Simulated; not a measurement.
# BH6N3: molecular dynamics

The plan is to follow the molecule's vibrations and see whether its bonds hold. The start is relaxed first. Runs: 150 steps of 1 fs under a Langevin thermostat at 300 K; 150 steps of 0.5 fs under a Langevin thermostat at 700 K. SMILES of the start: NB(N)N.

Program: an electronic-structure code. Level of theory: RKS PBE0/def2-SVP. These are calculated values, not measurements.

### Step 1. The system as given

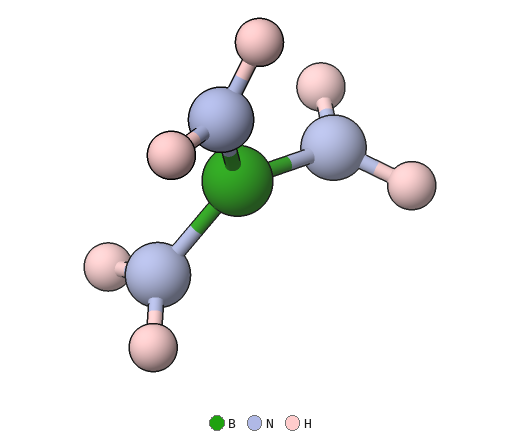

The starting structure, seen from a free direction (boron green, nitrogen light blue, hydrogen pink).

Structure file:

```xyz
10

B     0.0000    0.0000    0.0000
N     0.0000    0.0000    1.5500
H    -0.8770   -0.2713    2.0800
H     0.8770    0.2713    2.0800
N     1.3423    0.0000   -0.7750
H     1.8089   -0.9179   -1.0268
H     1.7937    0.9179   -1.0532
N    -1.3423    0.0000   -0.7750
H    -2.0112   -0.8164   -0.6764
H    -1.5914    0.8164   -1.4036
```

### Step 2. Preparing the start

Input file input.yaml:

```yaml
crystal:
  periodic: [false, false, false]
  atoms:
    - { symbol: B, position_ang: [0.0, 0.0, 0.0] }
    - { symbol: "N", position_ang: [0.0, 0.0, 1.55] }
    - { symbol: H, position_ang: [-0.877, -0.2713, 2.08] }
    - { symbol: H, position_ang: [0.877, 0.2713, 2.08] }
    - { symbol: "N", position_ang: [1.3423, 0.0, -0.775] }
    - { symbol: H, position_ang: [1.8089, -0.9179, -1.0268] }
    - { symbol: H, position_ang: [1.7937, 0.9179, -1.0532] }
    - { symbol: "N", position_ang: [-1.3423, 0.0, -0.775] }
    - { symbol: H, position_ang: [-2.0112, -0.8164, -0.6764] }
    - { symbol: H, position_ang: [-1.5914, 0.8164, -1.4036] }
basis:
  gaussian: { orbitals: def2-SVP }
hamiltonian:
  xc: pbe0
relax:
  f_tol: 0.02
  max_steps: 40
```

On the command line:

```
$ dft run input.yaml --threads 1 --pin off --max-ram 2048MiB --backend cpu --events-out ev --progress --plain --runs-dir out
```

The log of the run, cut to the lines that bear on the results:

```text
Warning: RAYON_NUM_THREADS=1 ignored (pool sized by the plan → 1); use --threads N
[...]
Functional definition: PBE0
[...]
982 factors; integrals over basis functions are off by at most 3.6e-4 eV
[...]
mean field -5235.16989321 eV, -192.3889450500 hartree, gradient 6.0e-5 eV, S^2 0.000000; 0 other end points of the search recorded, 0 dependent functions left out
[...]
reference -5235.16992134 eV, -192.3889460838 hartree; 16, 16 occupied and 70, 70 virtual orbitals, 982 factors
relax step   1: F+E_penalty+E_count = -5235.16989321 eV  Δ(F+E_penalty+E_count) = +0.000e0 eV  max|allowed force component| = 2.592e0 eV/Å  Δτ_max = 0.0000 Å  (24 SCF iters, accepted)
[...]
relax step   4: F+E_penalty+E_count = -5236.88971248 eV  Δ(F+E_penalty+E_count) = -2.279e-1 eV  max|allowed force component| = 7.524e-1 eV/Å  Δτ_max = 0.2000 Å  (27 SCF iters, accepted)
[...]
relax step   7: F+E_penalty+E_count = -5237.29135700 eV  Δ(F+E_penalty+E_count) = -1.121e-1 eV  max|allowed force component| = 4.144e-1 eV/Å  Δτ_max = 0.2000 Å  (26 SCF iters, accepted)
[...]
relax step  10: F+E_penalty+E_count = -5237.39041909 eV  Δ(F+E_penalty+E_count) = -1.068e-2 eV  max|allowed force component| = 5.378e-2 eV/Å  Δτ_max = 0.0766 Å  (27 SCF iters, accepted)
[...]
relax step  12: F+E_penalty+E_count = -5237.39189991 eV  Δ(F+E_penalty+E_count) = -2.562e-4 eV  max|allowed force component| = 4.585e-2 eV/Å  Δτ_max = 0.0291 Å  (23 SCF iters, accepted)
[...]
relax step  13: F+E_penalty+E_count = -5237.39201826 eV  Δ(F+E_penalty+E_count) = -1.183e-4 eV  max|allowed force component| = 1.614e-2 eV/Å  Δτ_max = 0.0108 Å  (23 SCF iters, accepted)
982 factors; integrals over basis functions are off by at most 4.8e-4 eV
[...]
mean field -5237.39201826 eV, -192.4706066391 hartree, gradient 3.2e-5 eV, S^2 0.000000; 1 other end points of the search recorded, 0 dependent functions left out
[...]
reference -5237.39204400 eV, -192.4706075854 hartree; 16, 16 occupied and 70, 70 virtual orbitals, 982 factors
Total energy: -5237.39204400 eV, -192.4706075854 hartree
Atom 0 at     0.002763     0.001270     0.002091 Å, force     0.007252    -0.010497     0.005281 eV/Å
Atom 1 at    -0.013858     0.155035     1.426386 Å, force    -0.005809    -0.004082     0.013297 eV/Å
Atom 2 at    -0.843868    -0.030361     1.970390 Å, force     0.000510     0.002470    -0.008587 eV/Å
Atom 3 at     0.829972     0.069962     1.974187 Å, force     0.001687     0.002649    -0.009433 eV/Å
Atom 4 at     1.248395     0.053678    -0.703085 Å, force     0.007299     0.008805    -0.003681 eV/Å
Atom 5 at     1.288826     0.096849    -1.710752 Å, force    -0.003534    -0.001186     0.003237 eV/Å
Atom 6 at     2.086399     0.411180    -0.268088 Å, force    -0.009002    -0.002548     0.001324 eV/Å
Atom 7 at    -1.216505    -0.206825    -0.711629 Å, force    -0.014646     0.000223    -0.016136 eV/Å
Atom 8 at    -2.113128    -0.308028    -0.261383 Å, force     0.009469     0.005567     0.008137 eV/Å
Atom 9 at    -1.268995    -0.242760    -1.718118 Å, force     0.006775    -0.001400     0.006561 eV/Å
Dipole moment:    -0.029106    -0.003606    -0.018948 e Å
```

Run time: 45 s. Hardware: 1 thread of Arm Neoverse V1, shared host; peak memory 0.16 GiB.

Relaxation path:

```tsv
step	energy from step 1 (eV)	largest force component (eV/Å)
1	0.0000	2.5919
2	-1.0993	1.1494
3	-1.4919	0.8660
4	-1.7198	0.7524
5	-1.8777	0.7528
6	-2.0093	0.6425
7	-2.1215	0.4144
8	-2.1898	0.2534
9	-2.2098	0.4456
10	-2.2205	0.0538
11	-2.2218	0.0119
12	-2.2220	0.0458
13	-2.2221	0.0161
```

Step 1 is the start.

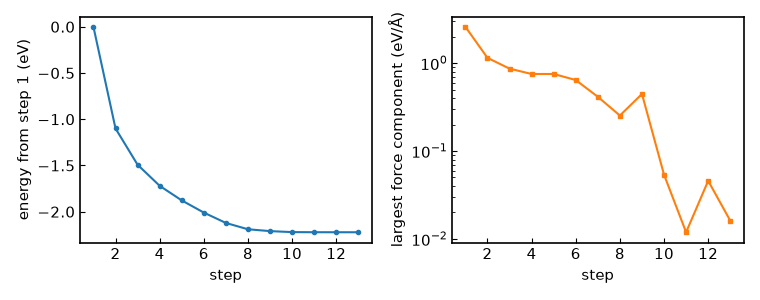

Energy and largest force along the relaxation.

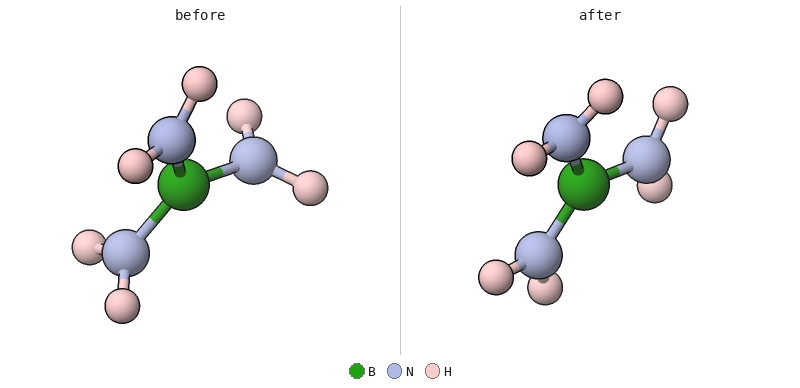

The structure before (left) and after (right), drawn at the same scale.

After: Bond lengths: B1–N2 1.433 Å, N2–H3 1.010 Å, N2–H4 1.010 Å, B1–N5 1.432 Å, N5–H6 1.009 Å, N5–H7 1.010 Å, B1–N8 1.428 Å, N8–H9 1.008 Å, N8–H10 1.008 Å. Angles: B1–N2–H3 121.7°, B1–N2–H4 121.4°, H3–N2–H4 112.3°, N2–B1–N5 119.7°, N2–B1–N8 120.2°, N5–B1–N8 120.1°, B1–N5–H6 121.9°, B1–N5–H7 121.5°, H6–N5–H7 112.4°, B1–N8–H9 123.4°, B1–N8–H10 123.3°, H9–N8–H10 113.3°.

### Step 3. Run 1

150 steps of 1 fs under a Langevin thermostat at 300 K, from the relaxed start.

Input file input.yaml:

```yaml
crystal:
  periodic: [false, false, false]
  atoms:
    - { symbol: B, position_ang: [0.002763, 0.00127, 0.002091] }
    - { symbol: "N", position_ang: [-0.013858, 0.155035, 1.426386] }
    - { symbol: H, position_ang: [-0.843868, -0.030361, 1.97039] }
    - { symbol: H, position_ang: [0.829972, 0.069962, 1.974187] }
    - { symbol: "N", position_ang: [1.248395, 0.053678, -0.703085] }
    - { symbol: H, position_ang: [1.288826, 0.096849, -1.710752] }
    - { symbol: H, position_ang: [2.086399, 0.41118, -0.268088] }
    - { symbol: "N", position_ang: [-1.216505, -0.206825, -0.711629] }
    - { symbol: H, position_ang: [-2.113128, -0.308028, -0.261383] }
    - { symbol: H, position_ang: [-1.268995, -0.24276, -1.718118] }
basis:
  gaussian: { orbitals: def2-SVP }
hamiltonian:
  xc: pbe0
md:
  timestep: 1.0
  n_steps: 150
  ensemble: nvt_langevin
  temperature: 300.0
  initial_velocities: maxwell_boltzmann
  seed: 992446
  friction: 0.05
```

On the command line:

```
$ dft run input.yaml --threads 1 --pin off --max-ram 2048MiB --backend cpu --events-out ev --progress --plain --runs-dir out
```

The log of the run, cut to the lines that bear on the results:

```text
Warning: RAYON_NUM_THREADS=1 ignored (pool sized by the plan → 1); use --threads N
[...]
Functional definition: PBE0
[...]
977 factors; integrals over basis functions are off by at most 4.8e-4 eV
[...]
mean field -5237.39201365 eV, -192.4706064700 hartree, gradient 1.3e-5 eV, S^2 0.000000; 0 other end points of the search recorded, 0 dependent functions left out
[...]
reference -5237.39203961 eV, -192.4706074239 hartree; 16, 16 occupied and 70, 70 virtual orbitals, 977 factors
md step     0: t =     0.00 fs  T =   270.0 K  F+E_penalty+E_count = -5237.39201365 eV  E_kin = 0.349002 eV  (23 SCF iters)
[...]
md step    18: t =    18.00 fs  T =   334.0 K  F+E_penalty+E_count = -5237.12772598 eV  E_kin = 0.431731 eV  (24 SCF iters)
[...]
md step    36: t =    36.00 fs  T =   312.1 K  F+E_penalty+E_count = -5237.18346269 eV  E_kin = 0.403386 eV  (24 SCF iters)
[...]
md step    54: t =    54.00 fs  T =   333.6 K  F+E_penalty+E_count = -5237.14145105 eV  E_kin = 0.431164 eV  (24 SCF iters)
[...]
md step    72: t =    72.00 fs  T =   233.0 K  F+E_penalty+E_count = -5237.04703191 eV  E_kin = 0.301137 eV  (24 SCF iters)
md step    73: t =    73.00 fs  T =   243.5 K  F+E_penalty+E_count = -5237.05936353 eV  E_kin = 0.314765 eV  (24 SCF iters)
md step    74: t =    74.00 fs  T =   233.2 K  F+E_penalty+E_count = -5237.05828128 eV  E_kin = 0.301390 eV  (24 SCF iters)
```

### Step 4. The output, continued: dynamics from the start

Output, continued, cut to the lines that bear on the results:

```text
md step    75: t =    75.00 fs  T =   280.5 K  F+E_penalty+E_count = -5237.08131915 eV  E_kin = 0.362570 eV  (23 SCF iters)
[...]
md step    94: t =    94.00 fs  T =   266.1 K  F+E_penalty+E_count = -5237.21883569 eV  E_kin = 0.343971 eV  (24 SCF iters)
[...]
md step   113: t =   113.00 fs  T =   335.9 K  F+E_penalty+E_count = -5237.18985429 eV  E_kin = 0.434229 eV  (24 SCF iters)
[...]
md step   132: t =   132.00 fs  T =   217.8 K  F+E_penalty+E_count = -5237.11902930 eV  E_kin = 0.281487 eV  (24 SCF iters)
[...]
md step   149: t =   149.00 fs  T =   261.5 K  F+E_penalty+E_count = -5237.19662621 eV  E_kin = 0.337997 eV  (23 SCF iters)
[...]
md step   150: t =   150.00 fs  T =   244.8 K  F+E_penalty+E_count = -5237.19949992 eV  E_kin = 0.316365 eV  (25 SCF iters)
Total energy: -5237.19952595 eV, -192.4635326775 hartree
Atom 0 at    -0.035889     0.072373     0.074611 Å, force     0.269979     0.320790     0.624842 eV/Å
Atom 1 at    -0.052248    -0.082109     1.482516 Å, force    -1.186667    -0.162929     1.100928 eV/Å
Atom 2 at    -0.892301    -0.005178     2.058804 Å, force     0.312922    -0.095081    -0.459008 eV/Å
Atom 3 at     0.759110     0.036918     2.055257 Å, force     0.498456     0.072066     0.098780 eV/Å
Atom 4 at     1.198932     0.108447    -0.553168 Å, force     2.113378    -0.194598    -0.994467 eV/Å
Atom 5 at     1.303340     0.322348    -1.547028 Å, force     0.164248    -0.154088     0.672805 eV/Å
Atom 6 at     2.057424    -0.070158    -0.025986 Å, force    -0.395517     0.124773    -0.648297 eV/Å
Atom 7 at    -1.195161     0.317648    -0.669857 Å, force    -1.262274    -0.336692    -1.746093 eV/Å
Atom 8 at    -2.042408     0.287097    -0.142738 Å, force    -0.796777    -0.024515     0.046046 eV/Å
Atom 9 at    -1.332313    -0.007952    -1.650108 Å, force     0.282253     0.450273     1.304466 eV/Å
Dipole moment:    -0.000703    -0.050253     0.031226 e Å
```

Run time: 7.6 min. Hardware: 1 thread of Arm Neoverse V1, shared host; peak memory 0.16 GiB.

### Step 5. The trajectory

One step in 8; energies are changes from step 0:

```tsv
time (fs)	T (K)	potential energy change (meV/atom)
0.0	270	0.0
8.0	238	18.7
16.0	295	26.3
24.0	213	44.8
32.0	274	33.8
40.0	338	24.4
48.0	273	18.2
56.0	410	13.0
64.0	281	28.7
72.0	233	34.5
80.0	249	23.4
88.0	320	21.1
96.0	174	33.9
104.0	261	22.9
112.0	342	20.4
120.0	241	28.4
128.0	160	26.6
136.0	228	26.4
144.0	376	26.5
150.0	245	19.3
```

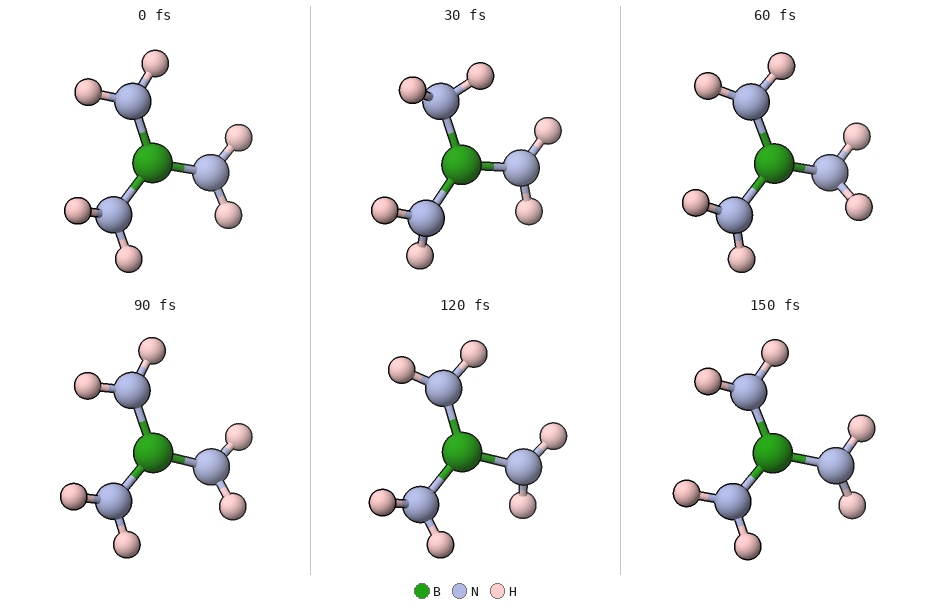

The system at six times, viewed from a chosen angle. Sticks join atoms within a bonding distance in each frame.

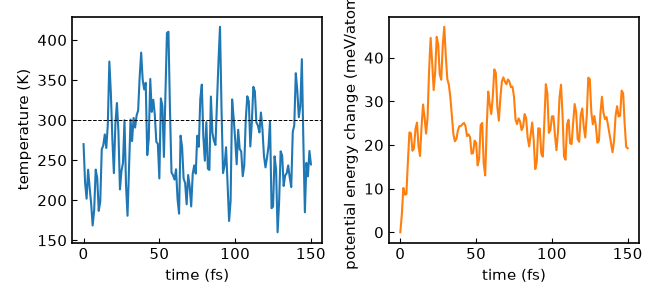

Traces against time; each panel has its own scale. The dashed line is the set temperature.

### Step 6. Snapshots as a file

Positions (Å) and forces (eV/Å):

```xyz
10
time_fs=19.0 T=276 dE=0.3722
B     0.050   -0.003   -0.002   -0.406   -0.131   -0.533
N     0.002    0.078    1.421   -2.913    0.286    0.093
H    -0.956    0.335    1.795    1.784   -0.508   -0.417
H     0.714    0.431    2.001    1.097    0.529    0.687
N     1.262    0.115   -0.746   -0.026    0.761    1.999
H     1.411   -0.305   -1.614    0.277   -0.577   -1.601
H     2.098    0.432   -0.268   -0.030   -0.307   -0.234
N    -1.209   -0.174   -0.679    0.517   -0.558   -1.662
H    -2.085   -0.201   -0.246   -1.322    0.089    1.597
H    -1.414   -0.642   -1.565    1.022    0.415    0.071
10
time_fs=38.0 T=384 dE=0.2338
B     0.080   -0.020   -0.012    0.328    0.217   -0.921
N     0.053    0.071    1.412    0.229    0.452    0.396
H    -0.838    0.347    1.836    0.588   -0.074   -0.108
H     0.839    0.595    1.791   -0.262   -0.174    0.329
N     1.333    0.160   -0.776   -1.869    0.893    2.376
H     1.468   -0.380   -1.570    0.275   -1.145   -1.940
H     2.183    0.245   -0.250    0.355   -0.011    0.223
N    -1.187   -0.202   -0.647   -0.437   -0.388   -1.827
H    -2.033   -0.470   -0.175    0.011    0.012    0.620
H    -1.388   -0.317   -1.655    0.782    0.219    0.852
10
time_fs=56.0 T=410 dE=0.1302
B     0.057    0.072   -0.018    0.764   -0.225    1.778
N     0.068    0.190    1.436   -1.605   -0.040   -0.710
H    -0.825    0.205    1.934    0.537    0.010   -0.206
H     0.844    0.167    2.064    0.567   -0.042    0.085
N     1.311    0.192   -0.676   -0.450    0.410    0.464
H     1.475   -0.109   -1.599    0.123   -0.387   -1.166
H     2.154    0.333   -0.156    0.312    0.148    0.216
N    -1.156   -0.245   -0.693   -0.418    0.301   -0.690
H    -2.006   -0.443   -0.184    0.046    0.080    0.148
H    -1.371    0.224   -1.569    0.125   -0.256    0.082
10
time_fs=75.0 T=280 dE=0.3107
B     0.044    0.088    0.026   -0.115   -0.763    0.995
N     0.063    0.169    1.481   -0.686    0.147   -1.106
H    -0.771    0.009    2.004   -0.714   -0.064    0.232
H     0.840   -0.114    2.040    0.768   -0.085    0.069
N     1.290    0.183   -0.606   -1.092   -0.405   -3.458
H     1.480    0.131   -1.629   -0.586   -0.056    1.313
H     2.092    0.399   -0.132    2.454    0.737    1.627
N    -1.143   -0.223   -0.764    0.256    0.560    0.784
H    -2.001   -0.117   -0.247   -0.422   -0.257    0.413
H    -1.256    0.426   -1.520    0.137    0.186   -0.869
10
time_fs=94.0 T=266 dE=0.1732
B     0.025    0.083    0.045   -0.025   -0.059    2.137
N    -0.035    0.078    1.513    0.712    0.104   -1.344
H    -0.808   -0.109    2.121   -0.410    0.008   -0.051
H     0.844    0.121    2.005    0.006   -0.136    0.177
N     1.282    0.172   -0.591    0.030   -0.007   -1.306
H     1.316    0.143   -1.608    0.085    0.021    0.403
H     2.153    0.433   -0.190    0.530    0.204    0.454
N    -1.133   -0.011   -0.742   -2.296   -0.678    0.045
H    -2.045   -0.376   -0.383    1.357    0.689   -0.512
H    -1.171    0.270   -1.711    0.012   -0.147   -0.003
10
time_fs=112.0 T=342 dE=0.2038
B     0.050    0.138    0.111   -0.958   -0.441    0.105
N    -0.090    0.054    1.527   -0.232    0.195   -0.453
H    -1.043   -0.066    1.854    0.407    0.095    0.436
H     0.646    0.125    2.212   -0.195   -0.034    0.024
N     1.268    0.139   -0.602    1.855    0.492    0.987
H     1.236    0.234   -1.595    0.086    0.209   -0.590
H     2.133    0.535   -0.200   -0.797   -0.521   -0.407
N    -1.123    0.111   -0.727    0.076    0.296    0.386
H    -2.061   -0.122   -0.474   -0.426   -0.102    0.630
H    -0.967   -0.229   -1.644    0.183   -0.190   -1.120
10
time_fs=131.0 T=256 dE=0.2096
B    -0.015    0.106    0.137    0.353    0.084   -1.121
N    -0.149   -0.012    1.556    0.108    0.087   -0.789
H    -1.015    0.112    2.064    0.178   -0.127   -0.044
H     0.685   -0.046    2.106    0.187    0.114    0.546
N     1.291    0.138   -0.560   -0.532    0.481    0.093
H     1.230    0.568   -1.503    0.260   -0.488    0.969
H     2.216    0.307   -0.121   -1.205   -0.180   -0.357
N    -1.220    0.207   -0.703    0.825    0.171    1.036
H    -2.075    0.082   -0.186   -0.377   -0.051    0.046
H    -1.281   -0.297   -1.569    0.203   -0.094   -0.379
10
time_fs=150.0 T=245 dE=0.1925
B    -0.036    0.072    0.075    0.270    0.321    0.625
N    -0.052   -0.082    1.482   -1.187   -0.163    1.101
H    -0.892   -0.005    2.059    0.313   -0.095   -0.459
H     0.759    0.037    2.055    0.498    0.072    0.099
N     1.199    0.108   -0.553    2.113   -0.195   -0.995
H     1.303    0.322   -1.547    0.164   -0.154    0.673
H     2.057   -0.070   -0.026   -0.396    0.125   -0.648
N    -1.195    0.318   -0.670   -1.262   -0.337   -1.746
H    -2.042    0.287   -0.143   -0.797   -0.025    0.046
H    -1.332   -0.008   -1.650    0.282    0.450    1.304
```

Reading of run 1. Against a set 300 K the second half averages 272 K with a spread of 49 K. No bond forms or breaks.

### Step 7. Run 2

150 steps of 0.5 fs under a Langevin thermostat at 700 K, from the relaxed start.

input.yaml: that of step 3 with these lines changed.

```diff
@@ -18,8 +18,8 @@
 md:
-  timestep: 1.0
+  timestep: 0.5
   n_steps: 150
   ensemble: nvt_langevin
-  temperature: 300.0
+  temperature: 700.0
   initial_velocities: maxwell_boltzmann
-  seed: 992446
-  friction: 0.05
+  seed: 79412
+  friction: 0.001
```

On the command line:

```
$ dft run input.yaml --threads 1 --pin off --max-ram 2048MiB --backend cpu --events-out ev --progress --plain --runs-dir out
```

The log of the run, cut to the lines that bear on the results:

```text
Warning: RAYON_NUM_THREADS=1 ignored (pool sized by the plan → 1); use --threads N
[...]
Functional definition: PBE0
[...]
977 factors; integrals over basis functions are off by at most 4.8e-4 eV
[...]
mean field -5237.39201365 eV, -192.4706064700 hartree, gradient 1.3e-5 eV, S^2 0.000000; 0 other end points of the search recorded, 0 dependent functions left out
[...]
reference -5237.39203961 eV, -192.4706074239 hartree; 16, 16 occupied and 70, 70 virtual orbitals, 977 factors
md step     0: t =     0.00 fs  T =   630.0 K  F+E_penalty+E_count = -5237.39201365 eV  E_kin = 0.814338 eV  (23 SCF iters)
[...]
md step    18: t =     9.00 fs  T =   467.0 K  F+E_penalty+E_count = -5237.16455720 eV  E_kin = 0.603662 eV  (24 SCF iters)
[...]
md step    36: t =    18.00 fs  T =   366.3 K  F+E_penalty+E_count = -5237.00646993 eV  E_kin = 0.473539 eV  (24 SCF iters)
[...]
md step    54: t =    27.00 fs  T =   192.9 K  F+E_penalty+E_count = -5236.78197539 eV  E_kin = 0.249358 eV  (24 SCF iters)
[...]
md step    72: t =    36.00 fs  T =   362.5 K  F+E_penalty+E_count = -5236.98249201 eV  E_kin = 0.468589 eV  (23 SCF iters)
md step    73: t =    36.50 fs  T =   368.9 K  F+E_penalty+E_count = -5236.98895805 eV  E_kin = 0.476827 eV  (23 SCF iters)
md step    74: t =    37.00 fs  T =   376.9 K  F+E_penalty+E_count = -5236.99571361 eV  E_kin = 0.487224 eV  (23 SCF iters)
```

### Step 8. The log goes on: dynamics from the start

Output, continued, cut to the lines that bear on the results:

```text
md step    75: t =    37.50 fs  T =   380.2 K  F+E_penalty+E_count = -5237.00262818 eV  E_kin = 0.491488 eV  (23 SCF iters)
[...]
md step    94: t =    47.00 fs  T =   484.1 K  F+E_penalty+E_count = -5237.11669723 eV  E_kin = 0.625729 eV  (23 SCF iters)
[...]
md step   113: t =    56.50 fs  T =   326.8 K  F+E_penalty+E_count = -5236.96803417 eV  E_kin = 0.422449 eV  (24 SCF iters)
[...]
md step   132: t =    66.00 fs  T =   295.7 K  F+E_penalty+E_count = -5236.97407745 eV  E_kin = 0.382263 eV  (23 SCF iters)
[...]
md step   149: t =    74.50 fs  T =   307.4 K  F+E_penalty+E_count = -5236.98819785 eV  E_kin = 0.397283 eV  (23 SCF iters)
[...]
md step   150: t =    75.00 fs  T =   277.5 K  F+E_penalty+E_count = -5236.95464992 eV  E_kin = 0.358754 eV  (24 SCF iters)
Total energy: -5236.95467603 eV, -192.4545346087 hartree
Atom 0 at    -0.027125    -0.106918    -0.008255 Å, force     0.489912     0.039464     2.790632 eV/Å
Atom 1 at     0.056890    -0.112260     1.488373 Å, force    -0.493494    -0.032631    -2.423378 eV/Å
Atom 2 at    -0.527939    -0.639775     2.122961 Å, force    -0.032390    -0.032560    -0.263512 eV/Å
Atom 3 at     0.923141     0.153814     1.894376 Å, force     0.721502     0.259045     0.543661 eV/Å
Atom 4 at     1.050956     0.248031    -0.815597 Å, force     2.480642     1.380261    -0.647882 eV/Å
Atom 5 at     0.927618     0.831622    -1.660716 Å, force    -0.192010    -0.788860     0.758487 eV/Å
Atom 6 at     1.912919     0.539839    -0.344313 Å, force    -0.267484    -0.248752    -0.322052 eV/Å
Atom 7 at    -1.208076    -0.370247    -0.686418 Å, force    -2.588368    -1.268416    -0.870932 eV/Å
Atom 8 at    -1.998861    -0.463949    -0.076007 Å, force    -0.603288    -0.004606     0.309101 eV/Å
Atom 9 at    -1.294812    -1.131527    -1.370018 Å, force     0.484977     0.697055     0.125875 eV/Å
Dipole moment:     0.052148    -0.088445     0.124513 e Å
```

Wall time 7.6 min (1 thread of Arm Neoverse V1, shared host); peak memory 0.16 GiB.

(Continued in part 2 of 2.)
